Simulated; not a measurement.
Abstraction of H: InH2(NH2) + C2H6GaO → InH(NH2) + C2H7GaO

Species: InH2(NH2), singlet; C2H6GaO `C[O][Ga][CH3]`, doublet; InH(NH2), doublet; C2H7GaO `C[O][GaH][CH3]`, singlet. A radical takes H: the energy is the difference in strength between the In–H bond broken and the Ga–H bond made.

Shapes, held fixed at every level: PBE0-D4/def2-TZVP. Flexible molecules stand in one conformer, not always the lowest. Programs: an electronic-structure code. The zero-point and thermal change to 298 K, harmonic and unscaled (PBE0-D4/def2-TZVP), is -0.2 kJ/mol.

```tsv
level	kind	ΔH(298 K) (kJ/mol)	less CCSD(T)/def2-TZVPP	core time (sum over the molecules)
MP2/def2-SVP	perturbation theory	-36.8	-3.8	–
SPW92/def2-TZVPP	LDA	-25.9	+7.1	17 s
PBE-D4/def2-TZVPP	GGA	-27.4	+5.6	30 s
BHLYP-D4/def2-TZVPP	global hybrid	-32.3	+0.7	42 s
r2SCAN0-D4/def2-TZVPP	global hybrid	-31.7	+1.3	63 s
CCSD(T)/def2-SVP	coupled cluster or CI	-34.5	-1.5	2 min
CCSD/def2-TZVPP	coupled cluster or CI	-33.8	-0.8	–
CCSD(T)/def2-TZVPP	coupled cluster or CI	-33.0	0.0	1.6 h
```

The highest level, CCSD(T)/def2-TZVPP, gives ΔH(298 K) = -33.0 kJ/mol; the levels span -36.8 to -25.9. The column of differences is taken from that level and isn't an error. No measured value is set beside it here. Open shells run unrestricted. For atoms past krypton def2 sets carry core potentials with scalar relativity. Relativity is left out for Ga. Outer-core shells of Ga, In are correlated, in sets that cover them unevenly. Core time is wall time times threads, on shared x86 and Arm servers, and rough.

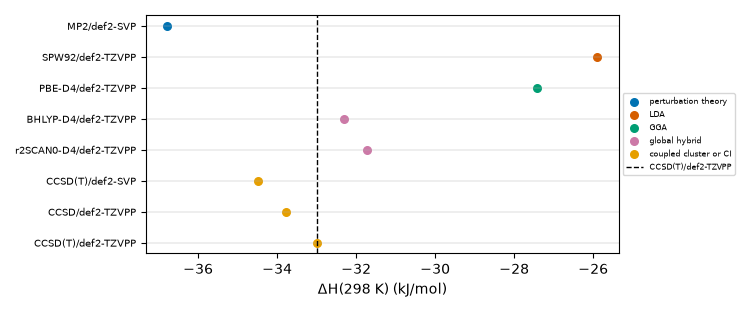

The values of the table, level by level.

Timing: 28 timed runs behind this (inputs of 5 to 11 atoms) needed 0.75 s to 17 min of wall time each (median 3.3 s), on 2 to 4 threads (processor not recorded). Among them: PBE-D4/def2-TZVPP single point (4 runs), 1.6 to 3.4 s each; r2SCAN0-D4/def2-TZVPP single point (4 runs), 1.9 to 8.5 s each; CCSD(T)/def2-SVP single point (4 runs), 1.1 to 21 s each; CCSD(T)/def2-TZVPP single point (4 runs), 10 s to 17 min each. Each time covers all that its run computed. The program was a development build.
